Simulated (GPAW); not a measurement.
**Does Ni3Pt (fcc Ni12Pt4) carry moments in GPAW?**

Aim: find out whether Ni3Pt (fcc Ni12Pt4) carries moments when they start parallel, and what they gain.

Calculated with GPAW 26.7.0; PBE; plane waves with GPAW's PAW setups, scalar-relativistic.

## 1. The structure

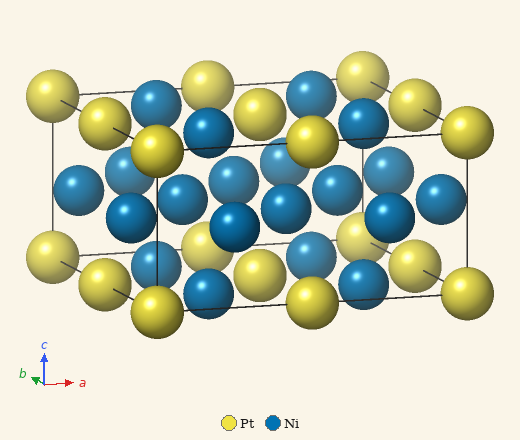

The starting structure, seen slightly off an axis (platinum yellow, nickel blue). Some periodic images of atoms are drawn too.

The cell is a made-up one and need not be a known phase.

## 2. Run 1 (ferro ++++++++++++++++)

Parallel moments need no larger cell; this start tests for a ferromagnetic state only.

File order1.py:

```python
import json
import numpy as np
from ase import Atoms
from ase.parallel import paropen, parprint
from gpaw import GPAW

atoms = Atoms(['Pt', 'Ni', 'Ni', 'Ni', 'Pt', 'Ni', 'Ni', 'Ni', 'Pt', 'Ni', 'Ni', 'Ni', 'Pt', 'Ni', 'Ni', 'Ni'],
    cell=[[7.248, 0.0, 0.0],
         [0.0, 7.248, 0.0],
         [0.0, 0.0, 3.624]],
    scaled_positions=[[0.0, 0.0, 0.0],
         [0.0, 0.25, 0.5],
         [0.25, 0.0, 0.5],
         [0.25, 0.25, 0.0],
         [0.0, 0.5, 0.0],
         [0.0, 0.75, 0.5],
         [0.25, 0.5, 0.5],
         [0.25, 0.75, 0.0],
         [0.5, 0.0, 0.0],
         [0.5, 0.25, 0.5],
         [0.75, 0.0, 0.5],
         [0.75, 0.25, 0.0],
         [0.5, 0.5, 0.0],
         [0.5, 0.75, 0.5],
         [0.75, 0.5, 0.5],
         [0.75, 0.75, 0.0]],
    pbc=True,
    magmoms=[0.3, 0.8, 0.8, 0.8, 0.3, 0.8, 0.8, 0.8, 0.3, 0.8, 0.8, 0.8, 0.3, 0.8, 0.8, 0.8])
atoms.calc = GPAW(mode={'name': 'pw', 'ecut': 450},
    xc='PBE',
    kpts={'size': (5, 5, 11), 'gamma': True},
    occupations={'name': 'fermi-dirac', 'width': 0.05},
    convergence={'density': 1e-05, 'energy': 1e-05},
    maxiter=200,
    mixer={'name': 'pulay', 'beta': 0.04, 'nmaxold': 8, 'weight': 100},
    symmetry={'tolerance': 1e-4},
    txt='order1.txt')
e = atoms.get_potential_energy(force_consistent=True)
res = {'free_energy': e, 'energy_sigma0': atoms.get_potential_energy(), 'fermi_energy': atoms.calc.get_fermi_level()}
res['moments'] = atoms.get_magnetic_moments().tolist()
res['total'] = atoms.get_magnetic_moment()
parprint('site moments (muB):', np.round(res['moments'], 3))
parprint(f"total moment: {res['total']:.3f} muB")
parprint(f'free energy: {e:.6f} eV')
atoms.calc.write('order1.gpw')
with paropen('results.json', 'w') as f:
    json.dump(res, f)
```

Started as:

```bash
$ OMP_NUM_THREADS=1 mpirun -n 4 gpaw python order1.py > order1.log
```

Numbers of over 12 decimals in the logs are rounded to 6 here.

Output:

```text
site moments (muB): [0.353 0.731 0.731 0.732 0.353 0.731 0.731 0.732 0.353 0.731 0.731 0.732
 0.353 0.731 0.731 0.732]
total moment: 9.682 muB
free energy: -113.866068 eV

--- order1.txt ---
Input parameters:
  mode=PW(ecut=450),
  convergence={'density': 1e-05, 'energy': 1e-05},
  kpts=MonkhorstPack(size=(5, 5, 11), gamma=True),
  maxiter=200,
  mixer=Pulay(name='pulay', nmaxold=8, beta=0.04, weight=100, sigma=0.015, g_ss=None),
  occupations=Occupations(name='fermi-dirac', width=0.05),
  symmetry=Symmetry(tolerance=0.0001),
  xc=XC(name='PBE')

Diagonalizing LCAO Hamiltonian
Converting LCAO to pw mode
     .-----------------.
    /|                 |
   / |                 |
  / Ni       Ni        |
 *   .-Ni--------Ni----.
 |Ni/   Ni Ni    Ni   /
 | /tNi     Pt Ni    /
 |/   Ni       Ni   /
 Pt-------Pt-------*

Atoms  # Å, Bohr magnetons
|    | symbol |        x |        y |        z |    initial magnetic moments |
|----|--------|----------|----------|----------|-----------------------------|
|  0 |     Pt | 0.000000 | 0.000000 | 0.000000 | ( 0.0000,  0.0000,  0.3000) |
|  1 |     Ni | 0.000000 | 1.812000 | 1.812000 | ( 0.0000,  0.0000,  0.8000) |
|  2 |     Ni | 1.812000 | 0.000000 | 1.812000 | ( 0.0000,  0.0000,  0.8000) |
|  3 |     Ni | 1.812000 | 1.812000 | 0.000000 | ( 0.0000,  0.0000,  0.8000) |
|  4 |     Pt | 0.000000 | 3.624000 | 0.000000 | ( 0.0000,  0.0000,  0.3000) |
|  5 |     Ni | 0.000000 | 5.436000 | 1.812000 | ( 0.0000,  0.0000,  0.8000) |
|  6 |     Ni | 1.812000 | 3.624000 | 1.812000 | ( 0.0000,  0.0000,  0.8000) |
|  7 |     Ni | 1.812000 | 5.436000 | 0.000000 | ( 0.0000,  0.0000,  0.8000) |
|  8 |     Pt | 3.624000 | 0.000000 | 0.000000 | ( 0.0000,  0.0000,  0.3000) |
|  9 |     Ni | 3.624000 | 1.812000 | 1.812000 | ( 0.0000,  0.0000,  0.8000) |
| 10 |     Ni | 5.436000 | 0.000000 | 1.812000 | ( 0.0000,  0.0000,  0.8000) |
| 11 |     Ni | 5.436000 | 1.812000 | 0.000000 | ( 0.0000,  0.0000,  0.8000) |
| 12 |     Pt | 3.624000 | 3.624000 | 0.000000 | ( 0.0000,  0.0000,  0.3000) |
| 13 |     Ni | 3.624000 | 5.436000 | 1.812000 | ( 0.0000,  0.0000,  0.8000) |
| 14 |     Ni | 5.436000 | 3.624000 | 1.812000 | ( 0.0000,  0.0000,  0.8000) |
| 15 |     Ni | 5.436000 | 5.436000 | 0.000000 | ( 0.0000,  0.0000,  0.8000) |

Unit cell  # Å
| periodic |        x |        y |        z |  lengths |    angles |
|----------|----------|----------|----------|----------|-----------|
|      yes | 7.248000 | 0.000000 | 0.000000 | 7.248000 | 90.000000 |
|      yes | 0.000000 | 7.248000 | 0.000000 | 7.248000 | 90.000000 |
|      yes | 0.000000 | 0.000000 | 3.624000 | 3.624000 | 90.000000 |

Number of symmetries: 16

BZ-sampling:
  Number of BZ points: 275
  Number of IBZ points: 36

  Monkhorst-Pack size: [5, 5, 11]
  Monkhorst-Pack shift: [0, 0, 0]

K-points  # in reciprocal-cell coordinates
|     |                                coordinates |     weight |
|-----|--------------------------------------------|------------|
|   0 | (  0.00000000,   0.00000000,   0.00000000) | 0.00363636 |
|   1 | (  0.00000000,   0.00000000,   0.09090909) | 0.00727273 |
|   2 | (  0.00000000,   0.00000000,   0.18181818) | 0.00727273 |
|   3 | (  0.00000000,   0.00000000,   0.27272727) | 0.00727273 |
|   4 | (  0.00000000,   0.00000000,   0.36363636) | 0.00727273 |
|   5 | (  0.00000000,   0.00000000,   0.45454545) | 0.00727273 |
|   6 | (  0.20000000,   0.00000000,   0.00000000) | 0.01454545 |
|   7 | (  0.20000000,   0.00000000,   0.09090909) | 0.02909091 |
|   8 | (  0.20000000,   0.00000000,   0.18181818) | 0.02909091 |
|   9 | (  0.20000000,   0.00000000,   0.27272727) | 0.02909091 |
| ... |                                            |            |
|  35 | (  0.40000000,   0.40000000,   0.45454545) | 0.02909091 |

Plane wave coefficients: 4160
Cutoff: 450.000000 eV

Spin-components: 2 (collinear spins)
Bands:           165
Projectors:      96
Spin-degeneracy: 1
Datatype:        complex128

Parallelization:
  kpt:    4
  domain: 1
  band:   1

Density:
  Valence electrons: 256.0
  Components: 2
  Grid points: [36 36 18]
  Charge: 0.0  # |e|

Potential:
  Grid points: [36 36 18]

species:
  Pt:
    name:    Platinum
    Z:       78.0
    valence: 16
    core:    62
    charge:  0.0  # [|e|]
    compensation charges:
      type: gauss
      rc: 0.41  # [Å]
      lmax: 2
    cutoffs:
      filter: 2.26  # [Å]
      core: 2.26  # [Å]
    projectors
    | kind |    occ | energy [eV] | rcut [Å] |
    |------|--------|-------------|----------|
    |   6s |  1.000 |      -5.628 |    1.307 |
    |   5p |  6.000 |     -56.051 |    1.371 |
    |   6p |  0.000 |      -0.845 |    1.371 |
    |   5d |  9.000 |      -6.153 |    1.307 |
    |    s |        |      21.583 |    1.307 |
    |    d |        |      21.058 |    1.307 |

    Using partial waves for Pt as LCAO basis

  Ni:
    name:    Nickel
    Z:       28.0
    valence: 16
    core:    12
    charge:  0.0  # [|e|]
    compensation charges:
      type: gauss
      rc: 0.36  # [Å]
      lmax: 2
    cutoffs:
      filter: 2.14  # [Å]
      core: 1.98  # [Å]
    projectors
    | kind |    occ | energy [eV] | rcut [Å] |
    |------|--------|-------------|----------|
    |   4s |  2.000 |      -5.642 |    1.164 |
    |   3p |  6.000 |     -71.394 |    1.207 |
    |   4p |  0.000 |      -1.226 |    1.207 |
    |   3d |  8.000 |      -8.875 |    1.138 |
    |    s |        |      21.570 |    1.164 |
    |    d |        |      18.337 |    1.138 |

    Using partial waves for Ni as LCAO basis

Reference energy: -2497917.432437  # eV

eigensolver:
  PPCG
  Converge bands: occupied
  niter=2

density mixing:
  Pulay-Mixer
  Linear mixing parameters: 0.04
  Old densities: 8
  Fourier metric: weight=100, sigma=0.015

occupation numbers:
  Fermi-Dirac:
    width: 0.0500  # eV

poisson solver:
  ecut: 3600.000000  # eV

xc functional:
  name: PBE with 2 nearest neighbor stencil

convergence criteria:
- Maximum integral of absolute [dens]ity change: 1e-05 electrons / valence electron
- Maximum [total energy] change in last 3 cyles: 1e-05 eV / valence electron
- Maximum integral of absolute [eigenst]ate change: 4e-08 eV^2 / valence electron
maximum number of iterations: 200

SCF iterations
|iter     |      energy | eigst |  dens |  magmom |
|---------|-------------|-------|-------|---------|
|iter:   1|       0s | -142.291740 | +0.74 |       | +10.8050|
|iter:   2|      11s | -123.173437 | -0.23 | -0.86 | +10.5203|
|iter:   3|      22s | -114.133446 | -0.39 | -1.08 | +10.1115|
|iter:   4|      32s | -114.255850 | -1.38 | -1.52 | +10.1208|
|iter:   5|      43s | -115.003137 | -1.94 | -1.51 | +10.2216|
|iter:   6|      54s | -115.628460 | -0.78 | -1.42 | +10.2712|
|iter:   7|      64s | -115.093278 | -0.50 | -1.46 |  +9.6022|
|iter:   8|      75s | -113.655924 | -1.11 | -1.37 |  +9.6041|
|iter:   9|      86s | -113.430593 | -1.51 | -1.63 |  +9.7292|
|iter:  10|      96s | -113.634567 | -1.86 | -1.91 |  +9.3781|
[... 18 iterations left out ...]
|iter:  29|     299s | -113.758426c| -6.37 | -3.95 |  +9.6692|
|iter:  30|     310s | -113.758425c| -6.45 | -4.05 |  +9.6698|
|iter:  31|     321s | -113.758438c| -7.09 | -4.19 |  +9.6726|
|iter:  32|     331s | -113.758478c| -7.18 | -4.22 |  +9.6810|
|iter:  33|     339s | -113.758487c| -7.61c| -4.35 |  +9.6821|
|iter:  34|     345s | -113.758489c| -7.89c| -4.35 |  +9.6836|
|iter:  35|     350s | -113.758483c| -7.54c| -4.38 |  +9.6830|
|iter:  36|     361s | -113.758459c| -7.07 | -4.51 |  +9.6822|
|iter:  37|     369s | -113.758449c| -7.43c| -4.82 |  +9.6820|
|iter:  38|     374s | -113.758449c| -7.65c| -5.06c|  +9.6821|

Converged in 38 steps
Energy contributions relative to reference atoms: (reference = -2497917.432437)

Energy contributions:
  Kinetic:          83.381139
  Coulomb:         -65.478103
  Zero:             -0.834466
  External:          0.000000
  Xc:             -130.719400
  Entropy:          -0.215239
  Spinorbit:         0.000000
  ----------------------------
  Free energy:    -113.866068
  Extrapolated:   -113.758449

dipole moment: (-79.557558, -79.557558, -79.557517)  # |e|*Ang

Total magnetic moment: (0.000000, 0.000000, 9.682124)

Local magnetic moments
|        x |        y |        z |
|----------|----------|----------|
| 0.000000 | 0.000000 | 0.352674 |  # Pt   0
| 0.000000 | 0.000000 | 0.730704 |  # Ni   1
| 0.000000 | 0.000000 | 0.730704 |  # Ni   2
| 0.000000 | 0.000000 | 0.731517 |  # Ni   3
| 0.000000 | 0.000000 | 0.352673 |  # Pt   4
| 0.000000 | 0.000000 | 0.730704 |  # Ni   5
| 0.000000 | 0.000000 | 0.730703 |  # Ni   6
| 0.000000 | 0.000000 | 0.731517 |  # Ni   7
| 0.000000 | 0.000000 | 0.352673 |  # Pt   8
| 0.000000 | 0.000000 | 0.730703 |  # Ni   9
| 0.000000 | 0.000000 | 0.730704 |  # Ni  10
| 0.000000 | 0.000000 | 0.731517 |  # Ni  11
| 0.000000 | 0.000000 | 0.352674 |  # Pt  12
| 0.000000 | 0.000000 | 0.730703 |  # Ni  13
| 0.000000 | 0.000000 | 0.730703 |  # Ni  14
| 0.000000 | 0.000000 | 0.731517 |  # Ni  15

Fermi level: 9.780
Eigenvalues  # (at kpt = [0.000, 0.000, 0.000])
| band index |      eig [eV] | occ [0-1] |      eig [eV] | occ [0-1] |
|------------|---------------|-----------|---------------|-----------|
|          0 |       -54.354 |     1.000 |       -53.463 |     1.000 |
|        ... |               |           |               |           |
|        117 |         8.700 |     1.000 |         9.393 |     1.000 |
|        118 |         8.966 |     1.000 |         9.494 |     0.997 |
|        119 |         8.966 |     1.000 |         9.494 |     0.997 |
|        120 |         9.053 |     1.000 |         9.697 |     0.840 |
|        121 |         9.142 |     1.000 |        10.033 |     0.006 |
|        122 |         9.145 |     1.000 |        10.033 |     0.006 |
|        123 |         9.145 |     1.000 |        10.047 |     0.005 |
|        124 |         9.146 |     1.000 |        10.047 |     0.005 |
|        125 |         9.146 |     1.000 |        10.049 |     0.005 |
|        126 |         9.445 |     0.999 |        10.049 |     0.005 |
|        127 |         9.446 |     0.999 |        10.050 |     0.005 |
|        128 |         9.793 |     0.437 |        10.566 |     0.000 |
|        129 |         9.793 |     0.437 |        10.566 |     0.000 |
|        130 |         9.820 |     0.308 |        10.580 |     0.000 |
|        131 |         9.820 |     0.308 |        10.580 |     0.000 |
|        ... |               |           |               |           |
|        164 |        22.383 |     0.000 |        22.514 |     0.000 |

No gap
No difference between direct/indirect transitions
```

The job ended after 6.7 min (4 MPI ranks of AMD EPYC 9R45, shared host; peak memory 2 GiB; 27 min of CPU time).

Spin moment in the augmentation sphere by atom:

```tsv
atom	spin moment in the augmentation sphere (μB)
Pt1	0.353
Ni2	0.731
Ni3	0.731
Ni4	0.732
Pt5	0.353
Ni6	0.731
Ni7	0.731
Ni8	0.732
Pt9	0.353
Ni10	0.731
Ni11	0.731
Ni12	0.732
Pt13	0.353
Ni14	0.731
Ni15	0.731
Ni16	0.732
```

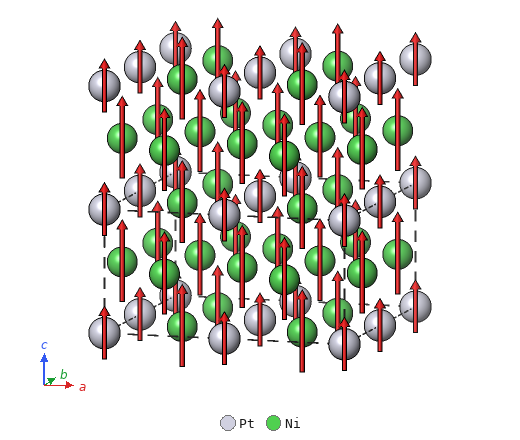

Spin moment in the augmentation sphere as arrows, the longest 0.732 μB. Up and down stand for the sign. Arrows give size and sign along the axis of quantisation, drawn up and down the page. 1×1×2 cells are drawn. Some periodic images of atoms are drawn too.

Numbers from this step:

```
magnetization : 9.682 μB
final state   : ferromagnetic
```

After 38 cycles the largest moment stands at 0.732 μB.

(Part 1 of 2 ends here.)

[Logs and program files are shortened in this print: banners, set-up blocks, solver, clock and traceback lines can be left out without a mark of their own.]

[Logs are printed without paths, hosts, clocks, repeated set-up lines and the standing remarks that a program may print on its own settings, such as how far it seeks lower states.]

[Hosts, paths, dates, database ids (printed as entryN), source tags and the programs' standing remarks are cut or masked in the printed files.]

[Where a cell is said to come from a database of computed structures, the database is the Materials Project.]
